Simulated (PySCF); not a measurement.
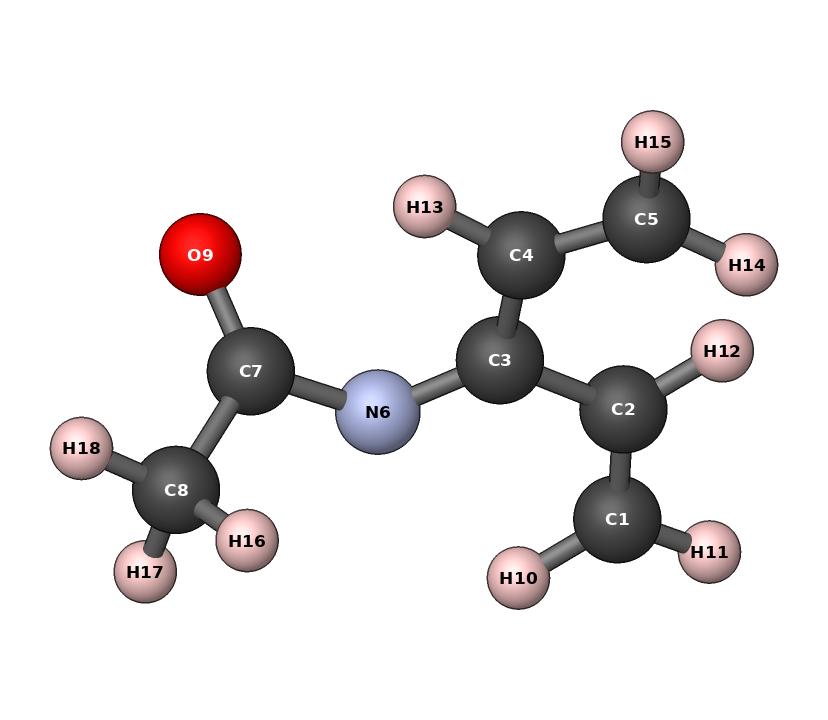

The computed structure is the end point of a PBE0-D3(BJ)/def2-SVP optimisation. No frequency run is at hand to confirm it as a minimum. Level of theory: GIAO PBE0/pcSseg-1 NMR shielding, non-relativistic, IEF-PCM water (PySCF 2.14.0). Principal shieldings σ11 ≤ σ22 ≤ σ33, span Ω = σ33 − σ11, skew κ = 3(σiso − σ22)/Ω.

Give the shielding tensors of the O atoms.

```csv
atom,σ11,σ22,σ33,σiso,Ω,κ
O9,−583.7,−235.3,287.2,−177.3,871.0,0.20
```

Shieldings and span in ppm.

Timing: the PBE0/pcSseg-1 NMR shielding run behind this (18 atoms in its input) took 34 s on one thread (processor not recorded).
